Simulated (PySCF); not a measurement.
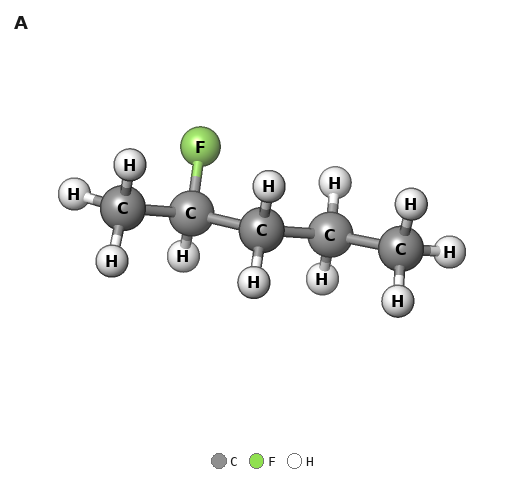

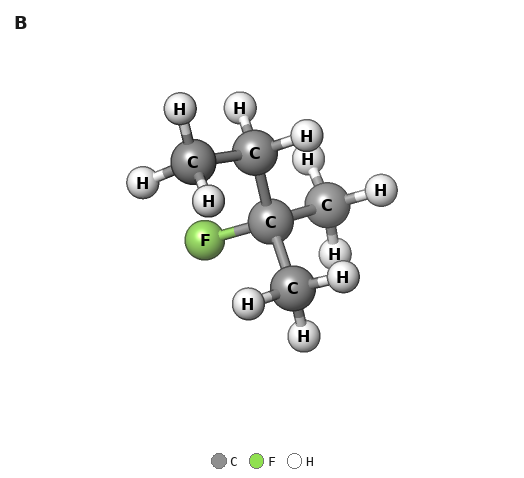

2 stationary structures of one formula. Geometries: PBE0-D3(BJ)/def2-SVP. Electronic energies: PBE0-D3(BJ)/def2-SVP (PySCF 2.14.0), without zero-point energy. No frequency run is at hand to confirm each as a minimum. Each is one conformer, not always the lowest.

### Are they conformers, stereoisomers or constitutional isomers?

They are constitutional isomers of C5H11F: A `CCC[C@@H](C)F`, B `CCC(C)(C)F`.

### Rank them by energy, lowest first.

B is lowest; A lies 13.0 kJ/mol above it.

Run times: of two timed runs behind this (PBE0-D3(BJ)/def2-SVP geometry optimisation; inputs of 17 atoms), the shorter took 25 s of wall time and the longer 34 s, on one thread (processor not recorded).
